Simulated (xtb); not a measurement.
Frequency calculation, with input and output: C2H10BPS (part 1 of 2)

System: C2H10BPS.
Method: GFN2-xTB (xtb 6.7.1).

The geometry was optimised with GFN2-xTB.

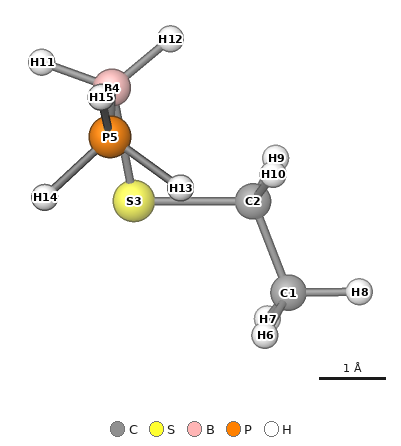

*The structure (ball-and-stick view, seen at a tilt; atoms are numbered from 1 in the order of the input).*

Bond lengths as drawn: B–H 1.18 Å, B–P 1.93 Å, B–S 1.92 Å, C–C 1.52 Å, C–H 1.09 to 1.10 Å, C–S 1.83 Å and H–P 1.38 to 1.41 Å.

## Input file (input.xyz)
```
15
C2H10BPS
C     -2.07421     1.01690     0.77902
C     -0.67465     0.46768     0.97618
S     -0.49197    -1.16693     0.16737
B      1.42406    -1.31432     0.17991
P      1.50162    -0.42501    -1.53090
H     -2.28878     1.14076    -0.28011
H     -2.80630     0.33062     1.19614
H     -2.17167     1.98157     1.27385
H     -0.45434     0.32614     2.03433
H      0.07382     1.14377     0.54805
H      1.77734    -2.43308     0.05165
H      1.93194    -0.68312     1.03806
H      0.81174     0.76584    -1.60644
H      0.83985    -1.12992    -2.50988
H      2.60155    -0.02089    -2.31721
```

## File xcontrol
```
$chrg 0
$spin 0
$symmetry
   desy=0.1
$end
```

Run as:
```bash
xtb input.xyz --input xcontrol --hess -P 1 > input.out 2> xtb.err
```

## What the program printed
```
* xtb version 6.7.1
   ID    Z sym.   atoms
    1    6 C      1, 2
    2   16 S      3
    3    5 B      4
    4   15 P      5
    5    1 H      6-15

           -------------------------------------------------
          |                Calculation Setup                |
           -------------------------------------------------

          program call               : xtb input.xyz --input xcontrol --hess -P 1
          coordinate file            : input.xyz
          omp threads                :                     1

           -------------------------------------------------
          |                 G F N 2 - x T B                 |
           -------------------------------------------------

      * Hamiltonian:
        H0-scaling (s, p, d)           1.850000    2.230000    2.230000
        zeta-weighting                 0.500000
      * Dispersion:
        s8                             2.700000
        a1                             0.520000
        a2                             5.000000
        s9                             5.000000
      * Repulsion:
        kExp                           1.500000    1.000000
        rExp                           1.000000
      * Coulomb:
        alpha                          2.000000
        third order                    shell-resolved
        anisotropic                    true
        a3                             3.000000
        a5                             4.000000
        cn-shift                       1.200000
        cn-exp                         4.000000
        max-rad                        5.000000

          ...................................................
          :                      SETUP                      :
          :.................................................:
          :  # basis functions                  42          :
          :  # atomic orbitals                  40          :
          :  # shells                           22          :
          :  # electrons                        32          :
          :  max. iterations                   250          :
          :  Hamiltonian                  GFN2-xTB          :
          :  restarted?                      false          :
          :  GBSA solvation                  false          :
          :  PC potential                    false          :
          :  electronic temp.          300.0000000     K    :
          :  accuracy                    1.0000000          :
          :  -> integral cutoff          0.2500000E+02      :
          :  -> integral neglect         0.1000000E-07      :
          :  -> SCF convergence          0.1000000E-05 Eh   :
          :  -> wf. convergence          0.1000000E-03 e    :
          :  Broyden damping             0.4000000          :
          :  net charge                          0          :
          :  unpaired electrons                  0          :
          ...................................................

 iter      E             dE          RMSdq      gap      omega  full diag
   1    -16.2892245 -0.162892E+02  0.774E+00    4.69       0.0  T
   2    -16.4841827 -0.194958E+00  0.514E+00    4.20       1.0  T
   3    -16.5272480 -0.430653E-01  0.288E+00    3.99       1.0  T
   4    -16.5396688 -0.124208E-01  0.125E+00    3.67       1.0  T
   5    -16.5509478 -0.112789E-01  0.370E-01    3.76       1.0  T
   6    -16.5508462  0.101583E-03  0.159E-01    3.79       1.0  T
   7    -16.5510143 -0.168146E-03  0.665E-02    3.78       1.0  T
   8    -16.5510318 -0.174578E-04  0.202E-02    3.79       1.3  T
   9    -16.5510329 -0.107045E-05  0.663E-03    3.79       3.9  T
  10    -16.5510329 -0.606393E-07  0.215E-03    3.79      12.0  T
  11    -16.5510329 -0.177840E-07  0.482E-04    3.79      53.5  T
  12    -16.5510329 -0.646306E-09  0.165E-04    3.79     156.2  T

   *** convergence criteria satisfied after 12 iterations ***

         #    Occupation            Energy/Eh            Energy/eV
      -------------------------------------------------------------
         1        2.0000           -0.6886620             -18.7394
       ...           ...                  ...                  ...
        10        2.0000           -0.4750163             -12.9259
        11        2.0000           -0.4501489             -12.2492
        12        2.0000           -0.4439635             -12.0809
        13        2.0000           -0.4417783             -12.0214
        14        2.0000           -0.4192878             -11.4094
        15        2.0000           -0.3947924             -10.7428
        16        2.0000           -0.3480639              -9.4713 (HOMO)
        17                         -0.2089485              -5.6858 (LUMO)
        18                         -0.1863824              -5.0717
        19                         -0.1695274              -4.6131
        20                         -0.1104664              -3.0059
        21                         -0.0982610              -2.6738
       ...                                ...                  ...
        40                          1.3243642              36.0378
      -------------------------------------------------------------
                  HL-Gap            0.1391154 Eh            3.7855 eV
             Fermi-level           -0.2785062 Eh           -7.5785 eV

 SCC (total)                   0 d,  0 h,  0 min,  0.017 sec
 SCC setup                      ...        0 min,  0.000 sec (  1.521%)
 Dispersion                     ...        0 min,  0.000 sec (  0.632%)
 classical contributions        ...        0 min,  0.000 sec (  0.203%)
 integral evaluation            ...        0 min,  0.003 sec ( 15.073%)
 iterations                     ...        0 min,  0.008 sec ( 49.538%)
 molecular gradient             ...        0 min,  0.005 sec ( 31.807%)
 printout                       ...        0 min,  0.000 sec (  1.114%)

         :::::::::::::::::::::::::::::::::::::::::::::::::::::
         ::                     SUMMARY                     ::
         :::::::::::::::::::::::::::::::::::::::::::::::::::::
         :: total energy             -16.384277306580 Eh    ::
         :: gradient norm              0.000023089798 Eh/a0 ::
         :: HOMO-LUMO gap              3.785523843982 eV    ::
         ::.................................................::
         :: SCC energy               -16.551011799770 Eh    ::
         :: -> isotropic ES            0.036600083576 Eh    ::
         :: -> anisotropic ES          0.003675585329 Eh    ::
         :: -> anisotropic XC          0.008783419007 Eh    ::
         :: -> dispersion             -0.010658830314 Eh    ::
         :: repulsion energy           0.166734493190 Eh    ::
         :: add. restraining           0.000000000000 Eh    ::
         :: total charge              -0.000000000000 e     ::
         :::::::::::::::::::::::::::::::::::::::::::::::::::::

           -------------------------------------------------
          |                Numerical Hessian                |
           -------------------------------------------------
step length          :   0.00500
SCC accuracy         :   0.30000
Hessian scale factor :   1.00000
frozen atoms in %    :   0.00000    0
RMS gradient         :   0.00002
estimated CPU  time      0.02 min

writing file <hessian>.

 projected vibrational frequencies (cm⁻¹)
eigval :       -0.00    -0.00     0.00     0.00     0.00     0.00
eigval :       46.78   132.20   163.57   189.61   219.02   293.47
eigval :      323.25   421.90   435.40   554.46   641.24   679.73
eigval :      746.09   795.62   860.24   912.71  1025.25  1026.24
eigval :     1045.57  1073.99  1085.93  1107.12  1161.00  1229.54
eigval :     1262.63  1405.09  1458.70  1483.14  1498.07  2134.63
eigval :     2403.67  2437.83  2538.07  2562.03  2898.18  2980.08
eigval :     3019.94  3036.18  3051.78
           -------------------------------------------------
          |                Property Printout                |
           -------------------------------------------------

    * Orbital Energies and Occupations

         #    Occupation            Energy/Eh            Energy/eV
      -------------------------------------------------------------
         1        2.0000           -0.6886617             -18.7394
       ...           ...                  ...                  ...
         4        2.0000           -0.5714050             -15.5487
         5        2.0000           -0.5190784             -14.1248
         6        2.0000           -0.5144582             -13.9991
         7        2.0000           -0.5005706             -13.6212
         8        2.0000           -0.4968822             -13.5209
         9        2.0000           -0.4937415             -13.4354
        10        2.0000           -0.4750159             -12.9258
        11        2.0000           -0.4501486             -12.2492
        12        2.0000           -0.4439632             -12.0809
        13        2.0000           -0.4417778             -12.0214
        14        2.0000           -0.4192874             -11.4094
        15        2.0000           -0.3947919             -10.7428
        16        2.0000           -0.3480634              -9.4713 (HOMO)
        17                         -0.2089481              -5.6858 (LUMO)
        18                         -0.1863820              -5.0717
        19                         -0.1695270              -4.6131
        20                         -0.1104661              -3.0059
        21                         -0.0982605              -2.6738
        22                         -0.0477700              -1.2999
        23                         -0.0289245              -0.7871
        24                          0.0110900               0.3018
        25                          0.0273756               0.7449
        26                          0.0478555               1.3022
        27                          0.1093796               2.9764
       ...                                ...                  ...
        40                          1.3243647              36.0378
      -------------------------------------------------------------
                  HL-Gap            0.1391153 Eh            3.7855 eV
             Fermi-level           -0.2785057 Eh           -7.5785 eV

     #   Z          covCN         q      C6AA      α(0)
     1   6 C        3.784    -0.103    22.477     6.753
     2   6 C        3.792     0.008    20.453     6.441
     3  16 S        2.491    -0.304   154.229    20.902
     4   5 B        3.708     0.239    18.657     6.987
     5  15 P        4.486    -0.023   161.260    22.811
     6   1 H        0.925     0.044     2.402     2.424
     7   1 H        0.925     0.053     2.283     2.363
     8   1 H        0.925     0.039     2.466     2.456
     9   1 H        0.925     0.041     2.433     2.439
    10   1 H        0.924     0.025     2.657     2.549
    11   1 H        0.935    -0.093     5.328     3.609
    12   1 H        0.935    -0.106     5.778     3.758
    13   1 H        0.977     0.066     2.122     2.276
    14   1 H        0.978     0.074     2.036     2.230
    15   1 H        0.976     0.040     2.442     2.442

 Mol. C6AA /au·bohr⁶  :       3083.269095
 Mol. C8AA /au·bohr⁸  :     100264.381621
 Mol. α(0) /au        :         90.440205

Wiberg/Mayer (AO) data.
largest (>0.10) Wiberg bond orders for each atom

 ---------------------------------------------------------------------------
     #   Z sym  total        # sym  WBO       # sym  WBO       # sym  WBO
```

Time and hardware: the xtb run behind this (15 atoms in its input) took 1.1 s (wall time) on one thread of Intel Xeon at 2.7 GHz. The host was shared with other jobs.
